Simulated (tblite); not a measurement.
Run report: C5H12O2Si2, geometry relaxation

C5H12O2Si2, SMILES OCCC1=C(CO)[SiH2][SiH2]1, computed with GFN2-xTB geometry optimisation, gas phase (tblite 0.8.0).

It belongs to a series of runs on one base structure; here: H on C replaced by CH2OH.

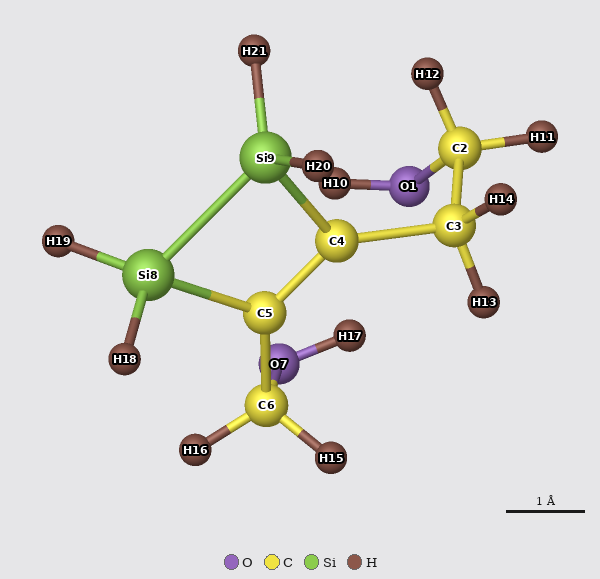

Fig. 1: The structure as given in the input (ball-and-stick view, seen at a tilt; atoms are numbered from 1 in the order of the input). Bond lengths as drawn: C–C 1.37 to 1.61 Å, C–H 1.08 to 1.11 Å, C–O 1.41 to 1.42 Å, C–Si 1.92 to 1.94 Å, H–O 0.98 Å, H–Si 1.48 to 1.49 Å and Si–Si 2.21 Å.

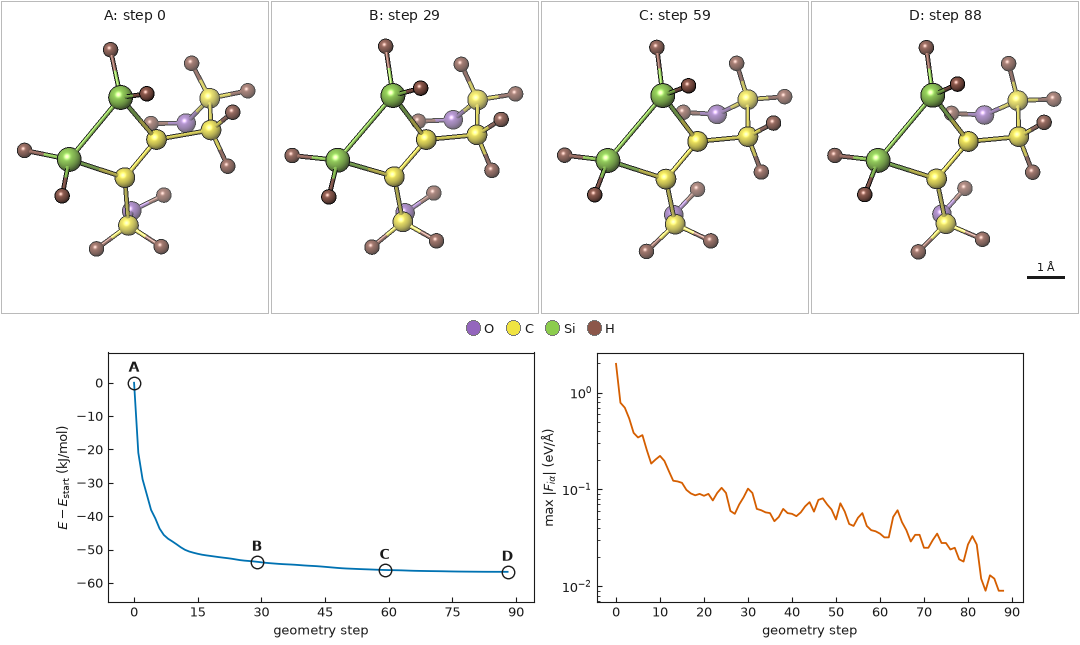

Fig. 2: Frames of the relaxation (ball-and-stick view, seen at a tilt) above the curves, on which the letters mark them (steps are counted from 0).

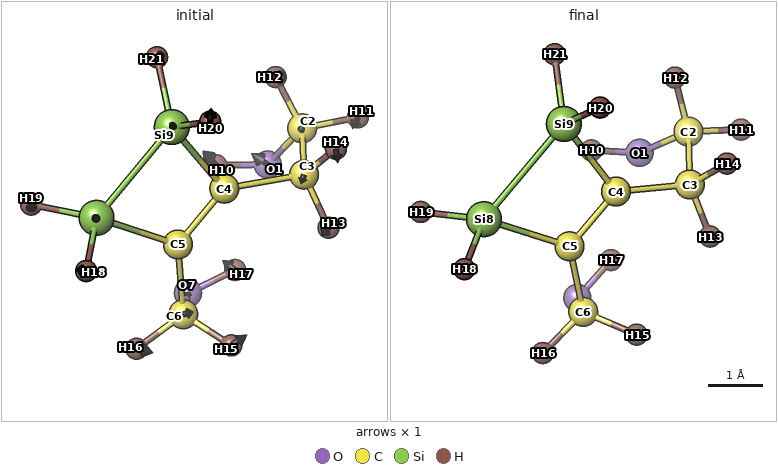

Fig. 3: Before (left) and after (right) the relaxation, at one scale (ball-and-stick view, seen at a tilt). The black arrows give the displacements, at true length. H10 moves most after the best rigid fit: 0.48 Å. Largest moves by element: H 0.48 Å, O 0.41 Å, C 0.22 Å, Si 0.14 Å. Among the contacts that change: Si8–Si9 2.213 → 2.336 Å, C3–C4 1.608 → 1.494 Å, C5–C6 1.566 → 1.501 Å, C5–Si8 1.937 → 1.906 Å. Among the angles that change: H20–Si9–H21 114.6° → 105.7°, H18–Si8–H19 114.3° → 107.1°, C4–C5–C6 133.0° → 126.0°. After 88 geometry steps the energy has fallen by 56.7 kJ/mol. The largest force component goes from 2 to 0.009 eV/Å. (Atoms are counted from 1 in the order of the input.)

The input and output of the run follow.

**Input**
```
{"job": {"kind": "relax", "xc": "GFN2-xTB", "basis": "xTB"}, "charge": 0, "multiplicity": 1}
O      1.066600    -2.305400     0.175800
C      1.957500    -1.278200     0.582800
C      1.211400    -0.119600     1.217200
C      0.269200     0.620200     0.145000
C     -1.053000     0.426800    -0.148000
C     -2.139100    -0.551500     0.413400
O     -1.742100    -1.869100     0.089900
Si    -1.350500     1.763500    -1.518300
Si     0.796400     2.028900    -1.052600
H      0.594700    -1.958000    -0.610400
H      2.634300    -1.724100     1.331500
H      2.555800    -0.974100    -0.268900
H      0.564100    -0.474600     2.043400
H      1.912100     0.611000     1.626300
H     -2.219800    -0.441300     1.504500
H     -3.117200    -0.358800    -0.016800
H     -0.944900    -2.060800     0.628600
H     -2.318100     2.786700    -1.045600
H     -1.712300     1.133700    -2.818300
H      1.218000     3.233500    -0.274100
H      1.808000     1.528100    -2.006100
```

The first line tells a small driver script what to run in tblite; the rest is the geometry in Å.

Run as:
```bash
OMP_NUM_THREADS=1 python <driver script> task.json out
```

**The program's output**
```
step      E/eV     max force
  0    -770.49730    2.502
  1    -770.71496    1.028
  2    -770.79707    0.699
  3    -770.84448    0.552
  4    -770.89225    0.489
  5    -770.91857    0.440
  6    -770.95014    0.470
  7    -770.97007    0.336
  8    -770.98179    0.241
  9    -770.99017    0.224
 10    -770.99910    0.247
 11    -771.00847    0.239
 12    -771.01637    0.193
 13    -771.02168    0.136
 14    -771.02543    0.163
 15    -771.02875    0.167
 16    -771.03155    0.131
 17    -771.03362    0.110
 18    -771.03541    0.104
 19    -771.03725    0.108
 20    -771.03909    0.102
 21    -771.04075    0.097
 22    -771.04231    0.086
 23    -771.04410    0.107
 24    -771.04629    0.147
 25    -771.04845    0.139
 26    -771.04998    0.088
 27    -771.05106    0.073
 28    -771.05219    0.101
 29    -771.05363    0.103
 30    -771.05526    0.111
 31    -771.05673    0.095
 32    -771.05791    0.068
 33    -771.05895    0.072
 34    -771.05997    0.070
 35    -771.06084    0.067
 36    -771.06150    0.061
 37    -771.06212    0.056
 38    -771.06290    0.070
 39    -771.06389    0.071
 40    -771.06489    0.070
 41    -771.06571    0.058
 42    -771.06641    0.073
 43    -771.06718    0.085
 44    -771.06816    0.080
 45    -771.06927    0.084
 46    -771.07044    0.086
 47    -771.07160    0.081
 48    -771.07271    0.076
 49    -771.07367    0.070
 50    -771.07442    0.067
 51    -771.07499    0.075
 52    -771.07555    0.066
 53    -771.07613    0.054
 54    -771.07664    0.050
 55    -771.07709    0.054
 56    -771.07761    0.058
 57    -771.07813    0.053
 58    -771.07863    0.051
 59    -771.07903    0.044
 60    -771.07935    0.044
 61    -771.07960    0.036
 62    -771.07987    0.039
 63    -771.08021    0.059
 64    -771.08067    0.066
 65    -771.08117    0.065
 66    -771.08157    0.056
 67    -771.08184    0.033
 68    -771.08207    0.041
 69    -771.08231    0.039
 70    -771.08253    0.028
 71    -771.08269    0.032
 72    -771.08286    0.038
 73    -771.08309    0.038
 74    -771.08337    0.033
 75    -771.08361    0.033
 76    -771.08381    0.028
 77    -771.08397    0.025
 78    -771.08410    0.024
 79    -771.08422    0.021
 80    -771.08433    0.028
 81    -771.08445    0.033
 82    -771.08457    0.029
 83    -771.08465    0.015
 84    -771.08469    0.011
 85    -771.08472    0.013
 86    -771.08474    0.013
 87    -771.08476    0.011
 88    -771.08478    0.010
```

**Trajectory as extended XYZ (Å, eV, eV/Å), 5 of the 89 frames kept, from step=0 to step=88**
```
21
Properties=species:S:1:pos:R:3:forces:R:3 step=0 energy=-770.49730
O     1.0666   -2.3054    0.1758    0.0070   0.4190  -0.4960
C     1.9575   -1.2782    0.5828   -0.1370  -0.6110   0.4360
C     1.2114   -0.1196    1.2172   -1.9810   1.1630  -0.9910
C     0.2692    0.6202    0.1450    0.2960  -1.0750   1.1430
C    -1.0530    0.4268   -0.1480   -0.2080   0.2420   0.3470
C    -2.1391   -0.5515    0.4134    1.8980   0.5570  -0.1430
O    -1.7421   -1.8691    0.0899   -0.0010  -0.1350   0.4560
Si   -1.3505    1.7635   -1.5183   -1.7690  -0.5410  -0.2790
Si    0.7964    2.0289   -1.0526    1.6450   0.1660   0.7020
H     0.5947   -1.9580   -0.6104    0.1720  -0.3700   0.4860
H     2.6343   -1.7241    1.3315   -0.2200  -0.0050  -0.1840
H     2.5558   -0.9741   -0.2689    0.2010   0.3370  -0.2170
H     0.5641   -0.4746    2.0434    0.3400   0.0050  -0.3580
H     1.9121    0.6110    1.6263   -0.0740  -0.0210  -0.1780
H    -2.2198   -0.4413    1.5045    0.0150   0.1060   0.0360
H    -3.1172   -0.3588   -0.0168    0.0840   0.0090  -0.2710
H    -0.9449   -2.0608    0.6286   -0.3860  -0.0800  -0.4220
H    -2.3181    2.7867   -1.0456    0.0810  -0.2900  -0.2730
H    -1.7123    1.1337   -2.8183   -0.1230   0.2790   0.3500
H     1.2180    3.2335   -0.2741    0.1130  -0.4030  -0.3390
H     1.8080    1.5281   -2.0061    0.0480   0.2490   0.1950
21
Properties=species:S:1:pos:R:3:forces:R:3 step=22 energy=-771.04231
O     1.1023   -2.3042    0.0946   -0.0020  -0.0440  -0.0250
C     1.8984   -1.2442    0.5662   -0.0260  -0.0320  -0.0330
C     1.0726   -0.1013    1.1803   -0.0150  -0.0160  -0.0050
C     0.2645    0.6190    0.1484    0.0420  -0.0380   0.0240
C    -1.0367    0.4435   -0.1652    0.0460   0.0050   0.0360
C    -2.0134   -0.5166    0.4504    0.0390  -0.0280   0.0160
O    -1.7490   -1.8758    0.1760   -0.0080  -0.0600  -0.0020
Si   -1.3931    1.7173   -1.5314    0.0080   0.0330  -0.0460
Si    0.8663    2.0055   -1.0156    0.0090   0.0230  -0.0300
H     0.5950   -2.0037   -0.6706    0.0140   0.0180  -0.0020
H     2.5510   -1.6858    1.3254   -0.0510   0.0300  -0.0040
H     2.5248   -0.8510   -0.2455    0.0140   0.0560   0.0190
H     0.4288   -0.5094    1.9664    0.0420  -0.0190   0.0030
H     1.7828    0.5965    1.6316   -0.0760   0.0100   0.0390
H    -2.0537   -0.3514    1.5395   -0.0510   0.0180   0.0330
H    -3.0080   -0.3372    0.0317    0.0080   0.0320   0.0770
H    -0.9223   -2.1393    0.6058    0.0250   0.0130  -0.0260
H    -2.4118    2.6910   -1.1212    0.0000   0.0430   0.0080
H    -1.8802    1.1283   -2.7816    0.0220  -0.0180  -0.0520
H     1.4164    3.1524   -0.2795   -0.0370   0.0060   0.0100
H     1.9565    1.5832   -1.9060   -0.0020  -0.0340  -0.0410
21
Properties=species:S:1:pos:R:3:forces:R:3 step=44 energy=-771.06816
O     1.1516   -2.2516   -0.0315   -0.0460  -0.0130  -0.0260
C     1.8989   -1.2193    0.5659    0.0330  -0.0300  -0.0250
C     1.0122   -0.1418    1.2038    0.0340   0.0090  -0.0050
C     0.2453    0.5987    0.1576   -0.0300   0.0740   0.0090
C    -1.0629    0.4518   -0.1395   -0.0250   0.0190  -0.0240
C    -2.0125   -0.4954    0.5403    0.0190   0.0050  -0.0130
O    -1.7735   -1.8535    0.2295   -0.0210   0.0220  -0.0010
Si   -1.3878    1.6877   -1.5604   -0.0110  -0.0250   0.0260
Si    0.8693    1.9526   -1.0400    0.0280  -0.0220  -0.0060
H     0.6875   -1.8895   -0.7959   -0.0270  -0.0110  -0.0460
H     2.5122   -1.7061    1.3266   -0.0010  -0.0050   0.0430
H     2.5615   -0.7532   -0.1741    0.0450   0.0350  -0.0010
H     0.3487   -0.6167    1.9317   -0.0190   0.0000   0.0020
H     1.6641    0.5519    1.7362    0.0320   0.0580   0.0330
H    -1.9685   -0.3386    1.6334   -0.0140  -0.0220  -0.0250
H    -3.0379   -0.3003    0.2138    0.0330  -0.0020   0.0020
H    -0.8739   -2.0939    0.4999   -0.0170   0.0090  -0.0080
H    -2.3766    2.7187   -1.2146    0.0100  -0.0330   0.0050
H    -1.8324    1.0847   -2.8231    0.0020  -0.0220   0.0340
H     1.4082    3.1233   -0.3347   -0.0100  -0.0180   0.0170
H     1.9575    1.5073   -1.9252   -0.0160  -0.0280   0.0100
21
Properties=species:S:1:pos:R:3:forces:R:3 step=66 energy=-771.08157
O     1.1360   -2.1370   -0.1555   -0.0190   0.0040   0.0130
C     1.8909   -1.1956    0.5733    0.0020   0.0030   0.0000
C     1.0133   -0.1284    1.2479    0.0170   0.0080  -0.0210
C     0.2405    0.6191    0.2097    0.0100  -0.0130   0.0000
C    -1.0666    0.4661   -0.0878    0.0080  -0.0020   0.0060
C    -2.0191   -0.4829    0.5775   -0.0100   0.0080   0.0080
O    -1.8184   -1.8252    0.1863    0.0180   0.0010  -0.0100
Si   -1.3853    1.6357   -1.5549    0.0090   0.0080  -0.0200
Si    0.8787    1.9078   -1.0490   -0.0210  -0.0060   0.0240
H     0.7538   -1.6988   -0.9257   -0.0180   0.0160   0.0000
H     2.4324   -1.7738    1.3252   -0.0160   0.0000   0.0270
H     2.6213   -0.7026   -0.0813    0.0050   0.0070  -0.0010
H     0.3498   -0.6150    1.9702    0.0310   0.0290  -0.0370
H     1.6710    0.5601    1.7847   -0.0130  -0.0270   0.0120
H    -1.9469   -0.3896    1.6748    0.0130  -0.0060   0.0150
H    -3.0453   -0.2454    0.2873   -0.0200  -0.0030   0.0050
H    -0.8950   -2.0659    0.3584    0.0110  -0.0380  -0.0030
H    -2.3813    2.6719   -1.2607   -0.0050   0.0100  -0.0030
H    -1.8288    0.9417   -2.7689   -0.0010   0.0070  -0.0130
H     1.4479    3.0897   -0.3893    0.0030  -0.0060  -0.0120
H     1.9421    1.3849   -1.9228   -0.0030   0.0000   0.0100
21
Properties=species:S:1:pos:R:3:forces:R:3 step=88 energy=-771.08478
O     1.1044   -2.0982   -0.1733   -0.0020  -0.0060   0.0020
C     1.8777   -1.1952    0.5837   -0.0040  -0.0010   0.0020
C     1.0207   -0.1106    1.2553   -0.0030   0.0030  -0.0030
C     0.2454    0.6301    0.2154   -0.0040   0.0050   0.0000
C    -1.0596    0.4615   -0.0852   -0.0020  -0.0010  -0.0020
C    -2.0012   -0.4996    0.5808    0.0010   0.0000   0.0020
O    -1.8180   -1.8327    0.1489   -0.0050   0.0020  -0.0040
Si   -1.3851    1.6260   -1.5583    0.0050   0.0000  -0.0010
Si    0.8777    1.9091   -1.0530   -0.0040   0.0030  -0.0090
H     0.7121   -1.6185   -0.9143    0.0050  -0.0020  -0.0030
H     2.3823   -1.8015    1.3392    0.0020   0.0020   0.0020
H     2.6361   -0.7175   -0.0509    0.0000  -0.0040   0.0020
H     0.3549   -0.5830    1.9830    0.0060   0.0010   0.0020
H     1.6877    0.5726    1.7856    0.0000  -0.0030   0.0010
H    -1.8988   -0.4369    1.6779    0.0010   0.0000   0.0030
H    -3.0342   -0.2508    0.3240    0.0020   0.0000   0.0040
H    -0.9008   -2.0986    0.3211   -0.0020   0.0010  -0.0050
H    -2.3807    2.6649   -1.2678    0.0020  -0.0070   0.0010
H    -1.8248    0.9350   -2.7760    0.0010   0.0030   0.0020
H     1.4597    3.0963   -0.4160   -0.0030  -0.0020   0.0000
H     1.9354    1.3646   -1.9207    0.0020   0.0050   0.0020
```

**Results in brief**

| quantity | value |
| --- | --- |
| outcome | converged |
| total energy | −771.0848 eV |
| hardware | 1 CPU thread, shared host |
| wall time | 1.6 s |
| peak memory | 0.18 GiB |

Hardware: one thread of Arm Neoverse N1. The machine was shared with other jobs.
